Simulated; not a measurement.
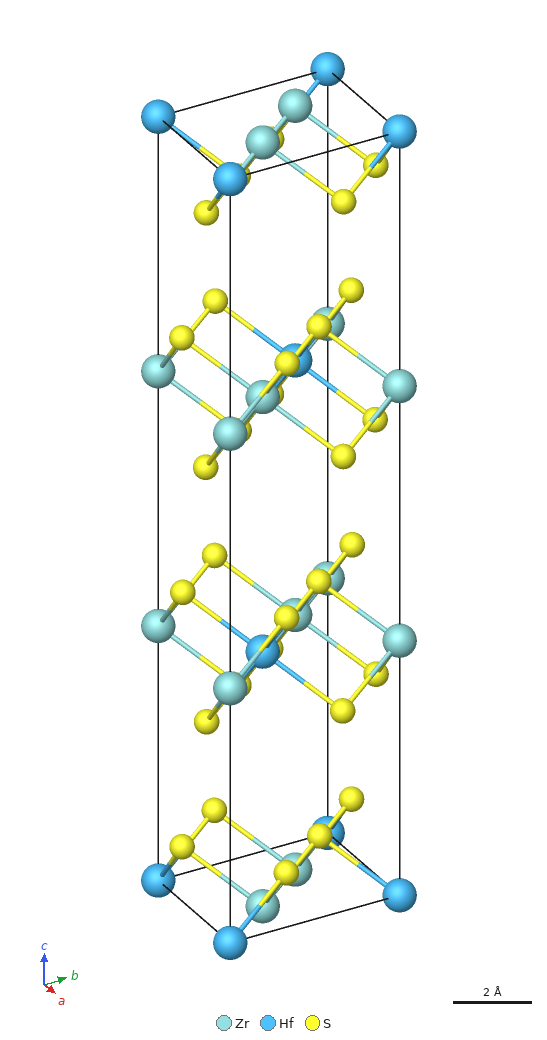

The image is a ball-and-stick drawing of a crystal, viewed slightly off an axis. The wireframe shows the conventional unit cell.

HfZr2S6, space group R-3 (No. 148), a = 6.364 Å, b = 6.364 Å, c = 20.328 Å, α = 90.00°, β = 90.00°, γ = 120.00°. The structure comes from a structure type filled with these elements by a generator (whether the compound takes this form wasn't checked). Earlier steps of the study may have refined or changed the cell and positions. It went into a calculation with the program.

This one geometry was computed with an electronic-structure code (DFT, plane waves, PAW) at three levels of theory: PBE, PBEsol and r2SCAN.

Which level gives the highest pressure at this volume, and what does that say about its equilibrium volume?

Highest: PBE (0.0 GPa), which points to the largest equilibrium volume. Lowest, with the smallest volume: PBEsol (-2.6 GPa). Levels within 0.5 GPa of each other can't be told apart.

How does the band gap change with the level of theory?

PBEsol: a gap of 1.08 eV, indirect; PBE: a gap of 1.16 eV, indirect; r2SCAN: a gap of 1.49 eV, indirect.

Collect the results in a table.

| level | cutoff (eV) | k-mesh of the run's cell | gap (eV) | pressure (GPa) |
| --- | --- | --- | --- | --- |
| PBE | 420 | 6×6×6 | 1.16 | 0.0 |
| PBEsol | 420 | 6×6×6 | 1.08 | -2.6 |
| r2SCAN | 500 | 6×6×6 | 1.49 | -0.6 |

Gaps are taken on the k-mesh, the band path or extra points of each run.

Wall times with 9 atoms in the input: PBE single point, 4.7 min; PBEsol single point, 4.9 min; r2SCAN single point, 6.4 min. They ran on one thread of Intel Xeon Platinum 8259CL (Skylake/Cascade Lake). Launch command: `dft run input.yaml --threads 1 --pin off --max-ram 2560MiB --backend cpu --events-out ev --progress --plain --runs-dir out`. The times give a sense of scale, and aren't a controlled comparison. The hosts were shared, and the program was a development build.
